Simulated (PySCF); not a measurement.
**C$_{2}$H$_{7}$BO$_{3}$Si: EPR calculation**

- system: C$_{2}$H$_{7}$BO$_{3}$Si, multiplicity 3, SMILES OB(O)O[C]C[SiH3]
- method: UKS B3LYP, IGLO-III on B C O Si, pcH-1 on H, non-relativistic, mean-field spin-orbit, GIAO (PySCF 2.14.0)

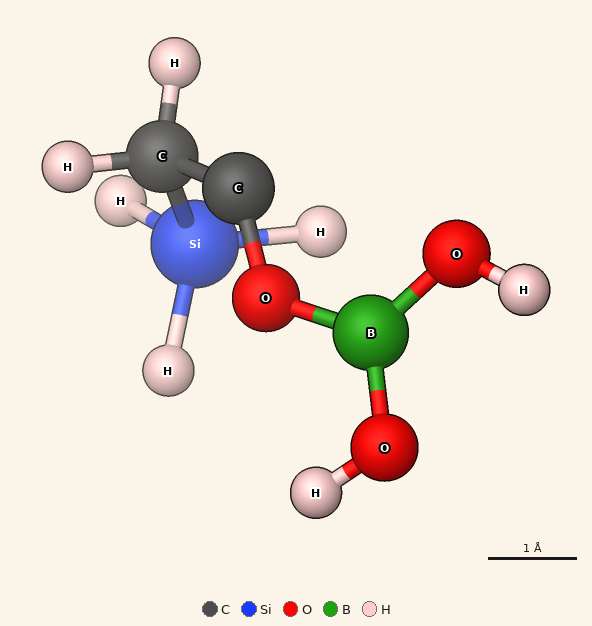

*The structure (ball-and-stick view, seen at a tilt).*

Key numbers

```json
{"quantity": "outcome", "value": "converged"}
{"quantity": "total energy", "value": "−620.643244 hartree"}
{"quantity": "⟨S²⟩", "value": "2.005"}
{"quantity": "isotropic g", "value": "2.0025"}
{"quantity": "hardware", "value": "1 CPU thread, shared host"}
{"quantity": "wall time", "value": "2 min"}
{"quantity": "peak memory", "value": "1.3 GiB"}
```

Input file
```
{"job": {"kind": "epr"}, "charge": 0, "multiplicity": 3}
C      1.011597    -0.440922     0.403744
C      1.291073    -0.804374    -0.991782
Si    -0.221570    -0.576395    -2.126153
O      0.330929     0.646999     0.777330
B     -0.470981     0.737348     1.898952
O     -0.645596    -0.336044     2.702651
O     -1.071126     1.928842     2.164031
H      2.139203    -0.230243    -1.424822
H      1.588123    -1.865395    -1.038778
H      0.098132    -1.064281    -3.503804
H     -1.383373    -1.345593    -1.587411
H     -0.596925     0.867093    -2.210579
H     -1.225101    -0.130979     3.442852
H     -0.849739     2.597521     1.508310
```

The first line tells a small driver script what to run in PySCF; the rest is the geometry in Å.

Run as:
```bash
OMP_NUM_THREADS=1 python <driver script> task.json out
```

The program's output
```
UKS, coarse grid
  cycle   1  E = -620.43464320  |g| = 7.78e-01
  cycle   2  E = -620.15944752  |g| = 1.18e+00
  cycle   3  E = -620.64065148  |g| = 7.40e-02
  cycle   4  E = -620.64220004  |g| = 4.63e-02
  cycle   5  E = -620.64319297  |g| = 1.39e-02
  cycle   6  E = -620.64325793  |g| = 6.24e-03
  cycle   7  E = -620.64327482  |g| = 1.99e-03
  cycle   8  E = -620.64327779  |g| = 5.21e-04
UKS, final grid
  cycle   1  E = -620.64324386  |g| = 5.91e-04
  cycle   2  E = -620.64324376  |g| = 7.95e-04
  cycle   3  E = -620.64324402  |g| = 1.07e-04
  cycle   4  E = -620.64324403  |g| = 2.69e-05
E = -620.64324403 Eh   <S^2> = 2.0053 (exact 2.0000)
g shifts (ppm)      1          2          3
  rmc          -181       -181       -181
  gc             28         17        -15
  oz_so        -202        538        708
  total        -355        374        512
hyperfine (MHz)  atom isotope    a_iso     a_fc   dipolar eigenvalues
    0   13C     314.07     314.21    -72.48     17.73     54.74
    1   13C      21.68      21.68     -5.95     -5.46     11.41
    2  29Si     -48.88     -48.96     -9.33      4.52      4.81
    3   17O     -10.24     -10.29    -13.19     -5.27     18.46
    4   11B      10.27      10.27     -3.05     -0.62      3.67
    5   17O       0.23       0.23     -0.42      0.11      0.31
    6   17O      -1.25      -1.25     -1.58      0.59      0.99
    7    1H      76.29      76.28     -5.56     -3.25      8.81
    8    1H      23.04      23.04     -6.11     -5.46     11.56
    9    1H       8.64       8.64     -1.50     -0.89      2.39
   10    1H      -1.43      -1.44     -2.22     -1.51      3.73
   11    1H      -0.02      -0.02     -1.96     -1.23      3.19
   12    1H      -0.78      -0.78     -1.68     -1.39      3.07
   13    1H      -0.36      -0.36     -1.94     -1.26      3.20
zero-field splitting (cm-1)  D = 1.0120  E = 0.0780  (spin-spin 0.5989, spin-orbit 0.4196)
```

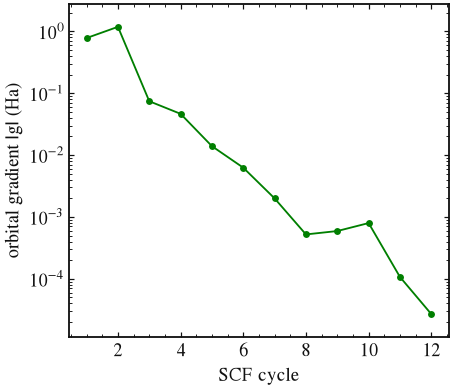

*Convergence of the self-consistent field: orbital gradient |g| against the SCF cycle.*

All cycles printed in the log are drawn one after another.

Hardware: one thread of Arm Neoverse V1. The machine was shared with other jobs.
